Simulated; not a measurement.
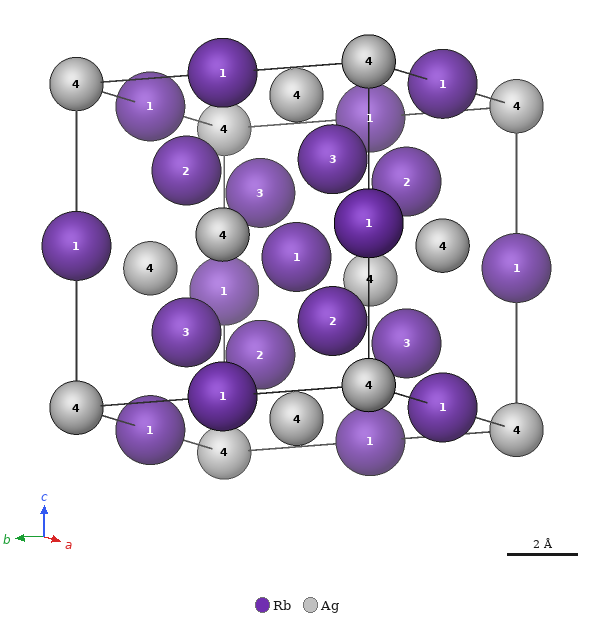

**Figure 1.** The structure as given in the input (spheres-only view of the cell 4 times as large as that of the calculation, set on its symmetry axes, seen at an oblique angle; atoms are numbered from 1 in the order of the input).

# Single-point calculation, with input and output: Rb3Ag

System: Rb3Ag (4 atoms in the cell).
Method: DFT, r2SCAN, plane waves, PAW, no spin polarisation.

The structure was made by swapping elements on the sites of another compound; it need not be a known phase. Figures and captions count atoms from 1; the log counts them from 0 in places.

### The program's output
```
Engine: dft, aarch64-unknown-linux-gnu
Pseudopotentials: kind: paw
Pseudopotential: Rb, paw, valence charge 9, recommended cutoff 500 eV (meta_gga), Rb.paw
Pseudopotential: Ag, paw, valence charge 19, recommended cutoff 500 eV (meta_gga), Ag.paw
Functional definition: r2SCAN
  parameter k0 = 0.174
  parameter k1 = 0.065
  parameter a1 = 4.9479
  exchange = r2scan_x(k0 = k0, k1 = k1, a1 = a1)
  correlation = r2scan_c
Crystal: 4 atoms, lattice volume = 211.622 Å³
Basis set: ecut = 500 eV, 5329 PW (Γ), exchange–correlation on 200×200×200 points (64 copies of the dense FFT grid, shifted against one another)
Bands: 28, of which v1, the nominal top of the filled ones, is band 23 counted from 1 (22 counted from 0)
Symmetry: 48 space group operations
Space group: Fm-3m (ITA 225), of the structure as read, at distance tolerance 6.0e-5 Å
k-points: 29 of 512
Non-local potential: Rb, projectors of the file, l = 0: 3, l = 1: 2, l = 2: 2
Non-local potential: Ag, projectors of the file, l = 0: 3, l = 1: 2, l = 2: 2, l = 3: 1
PAW form: soft (Blöchl's): semilocal exchange-correlation on the pseudo side does not see the compensation charge
PAW frozen core: Rb, regenerated for the run's functional (the file was generated under x = pbe(κ = 0.804, μ = 0.2195149727645171), c = pbe(β = 0.06672455060314922))
PAW frozen core: Ag, regenerated for the run's functional (the file was generated under x = pbe(κ = 0.804, μ = 0.2195149727645171), c = pbe(β = 0.06672455060314922))
PAW one-centre angular grid: Rb, 302 points (default); XC on 160 Gauss nodes
PAW one-centre angular grid: Ag, 590 points (default); XC on 160 Gauss nodes
Initial density: superposition of atomic densities (neutral atoms: chi_scale 0, normalization atom), corrected by the library's trained network
Initial wavefunctions: pseudopotential atomic-orbital guess
Functional: x = r2scan, c = r2scan; τ floored in thin density (d = 2e-4 eV/Å³)
SCF iter   1: F=—  HF=-17437.163322 eV  |F-HF|=—  |Δ(HF+E_count)|=         —  Δρ=4.11e-3  dr2=8.53e-2  dr2_τ=4.03e-3  ethr=1.77e-3  ⟨swp⟩=6.3  Hψ=3529  notcnv=0
SCF iter   2: F=—  HF=-17437.176282 eV  |F-HF|=—  |Δ(HF+E_count)|=   1.30e-2  Δρ=4.99e-3  dr2=5.21e-2  dr2_τ=3.42e-3  ethr=1.85e-4  ⟨swp⟩=3.4  Hψ=1750  notcnv=0  defer=18
SCF iter   3: F=—  HF=-17437.168285 eV  |F-HF|=—  |Δ(HF+E_count)|=   8.00e-3  Δρ=2.20e-3  dr2=1.47e-2  dr2_τ=6.67e-4  ethr=1.13e-4  ⟨swp⟩=2.0  Hψ=1473  notcnv=0  defer=18
SCF iter   4: F=—  HF=-17437.166180 eV  |F-HF|=—  |Δ(HF+E_count)|=   2.10e-3  Δρ=6.44e-4  dr2=2.14e-3  dr2_τ=3.28e-5  ethr=3.19e-5  ⟨swp⟩=2.0  Hψ=1197  notcnv=0  defer=18
SCF iter   5: F=—  HF=-17437.166008 eV  |F-HF|=—  |Δ(HF+E_count)|=   1.72e-4  Δρ=1.49e-4  dr2=9.19e-5  dr2_τ=1.43e-6  ethr=4.66e-6  ⟨swp⟩=2.0  Hψ=997  notcnv=0  defer=18
SCF iter   6: F=—  HF=-17437.165898 eV  |F-HF|=—  |Δ(HF+E_count)|=   1.10e-4  Δρ=2.05e-5  dr2=1.56e-6  dr2_τ=2.91e-8  ethr=2.00e-7  ⟨swp⟩=2.0  Hψ=999  notcnv=0  defer=18
SCF iter   7: F=-17437.165900 eV  HF=-17437.165900 eV  |F-HF|=1.65e-8  |Δ(HF+E_count)|=   2.11e-6  Δρ=3.09e-6  dr2=2.71e-8  dr2_τ=2.36e-9  ethr=2.17e-10  ⟨swp⟩=9.2  Hψ=5018  notcnv=0
SCF 1 converged in 7 iterations: F = -17437.165900 eV  dr2 = 2.71e-8
  greatest PAW one-centre occupation: 1.001 electrons in one spin orbital (limit 2), on the Ag atom at site 3 (counted from 0), in its partial waves of l = 1
SCF converged after 7 iterations
Free energy (F): -17437.165900 eV
Harris-Foulkes:  -17437.165900 eV  (|F-HF|=1.65e-8)
Internal energy: -17437.154748 eV  (E = F + TS)
E sigma→0 (E₀):  -17437.160324 eV
Entropy (-TS):   -0.011151 eV (-2.788 meV/atom)
Fermi energy:    4.686237 eV
--- Per-component energies (eV) ---
  E_band       = -789.005945
  E_kinetic    = 1103.515018
  E_local      = -5961.136197  (includes V_loc(G=0)·N_el)
  E_nonlocal   = 599.553172
  E_hartree    = 2338.626016
  E_xc         = -547.846303
  E_vxc        = -710.594807  (∫ρ·V_xc dr)
  E_paw        = -11827.935968  (= ΣΔE_a)
  E_vpaw       = -542.072621  (= ΣTr[D̂ρ^β])
  E_aug_tail   = 0.000059  (compensation charges beyond the density's cutoff)
  E_vtau       = 44.484046  (kinetic-family band-sum trace: ∫τ·v_τ [+ j·A + Jᵃ·Aᵃ] dr)
  E_ewald      = -3140.980452
  E_core_change = -0.950093  (= ΣΔE_core)
  E_smearing   = -0.011151  (= −TS)
  E_closure    = 0.000000  (closes the sum)
  Σ components = -17437.165900   (vs F -17437.165900, Δ=0.00e0)
--- Forces (eV/Å), atoms counted from 1 ---
  atom   1  Rb    -0.00000000    -0.00000000    -0.00000000
  atom   2  Rb     0.00000000     0.00000000    -0.00000000
  atom   3  Rb    -0.00000000    -0.00000000    -0.00000000
  atom   4  Ag    -0.00000000    -0.00000000    -0.00000000
  max |Σ_I F_I| component: 2.78e-17 eV/Å
--- Stress (GPa, compression-positive) ---
       -0.033199       0.000000       0.000000
        0.000000      -0.033199       0.000000
        0.000000      -0.000000      -0.033199
  P = ⅓ Tr σ = -0.0332 GPa (-0.332 kbar)
--- Band table (eV; the first three rows and the last of 29) ---
  k-point 0: bands = ["-89.4989", "-52.1167", "-52.1167", "-52.1167", "-25.8632", "-25.3105", "-25.3021", "-9.4278", "-9.4278", "-9.4278", "-8.8933", "-8.8933", "-8.8933", "-8.7928", "-8.7928", "-8.7928", "0.5268", "0.5268", "0.5327", "0.5327", "0.5327", "1.4649", "5.7730", "5.7730", "5.7730", "6.4528", "6.4528", "6.6387"]
  k-point 1: bands = ["-89.4989", "-52.1167", "-52.1167", "-52.1167", "-25.8631", "-25.3103", "-25.3025", "-9.4297", "-9.4297", "-9.4289", "-8.8890", "-8.8890", "-8.8844", "-8.8023", "-8.7953", "-8.7953", "0.5282", "0.5282", "0.5308", "0.5329", "0.5329", "1.5605", "5.2877", "5.7201", "5.7201", "6.5726", "6.5726", "7.0462"]
  k-point 2: bands = ["-89.4989", "-52.1167", "-52.1167", "-52.1167", "-25.8627", "-25.3097", "-25.3036", "-9.4344", "-9.4344", "-9.4307", "-8.8775", "-8.8775", "-8.8638", "-8.8251", "-8.8022", "-8.8022", "0.5258", "0.5312", "0.5312", "0.5337", "0.5337", "1.8279", "4.6120", "5.6367", "5.6367", "6.8175", "6.8245", "6.8245"]
  k-point 28: bands = ["-89.4989", "-52.1167", "-52.1167", "-52.1167", "-25.8618", "-25.3071", "-25.3071", "-9.4590", "-9.4329", "-9.4329", "-8.9108", "-8.8545", "-8.8287", "-8.8287", "-8.8038", "-8.8035", "0.5224", "0.5224", "0.5266", "0.5360", "0.5395", "2.6134", "4.5676", "4.5676", "4.8928", "6.3221", "7.0968", "7.0968"]
```

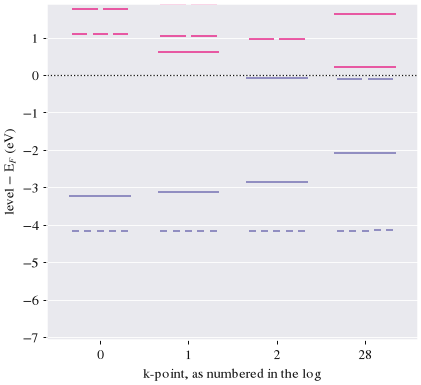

**Figure 2.** Kohn–Sham levels near the Fermi level (dotted) at the few k-points that the log prints; levels within 0.02 eV of each other stand side by side. The system is metallic on the full mesh.

The run was set up as follows.

### Input file
```yaml
crystal:
  lattice:
    - [0.0, 4.7298081446, 4.7298081446]
    - [4.7298081446, 0.0, 4.7298081446]
    - [4.7298081446, 4.7298081446, 0.0]
  atoms:
    - { symbol: Rb, position: [0.5, 0.5, 0.5] }
    - { symbol: Rb, position: [0.25, 0.25, 0.25] }
    - { symbol: Rb, position: [0.75, 0.75, 0.75] }
    - { symbol: Ag, position: [0.0, 0.0, 0.0] }
basis:
  ecutwfc: 500
kpoints:
  mp_grid: { grid: [8, 8, 8] }
hamiltonian:
  xc: r2scan
scf:
  occupations: { method: gaussian, width: 0.1 }
  mixing: { preconditioner: ldos }
output:
  forces: true
  eigenvalues: true
  stress: true
```

Run as:
```bash
dft run input.yaml --threads 1 --pin off --max-ram 2560MiB --backend cpu --events-out ev --progress --plain --runs-dir out
```

### Results in brief

- outcome: converged
- space group (tolerance 0.01 Å): Fm-3m (225)
- electrons treated: 46
- free energy: −17437.1659 eV
- Fermi energy: 4.686 eV
- gap on the k-point mesh: none (metallic)
- pressure: −0.03 GPa
- largest force (length of the vector): under 0.001 eV/Å
- hardware: 1 thread of Arm Neoverse V2, 112 GiB of memory available, shared host
- wall time: 22 s
- peak memory: 1 GiB

Settings chosen away from the usual ones: scf.mixing.preconditioner set to ldos.
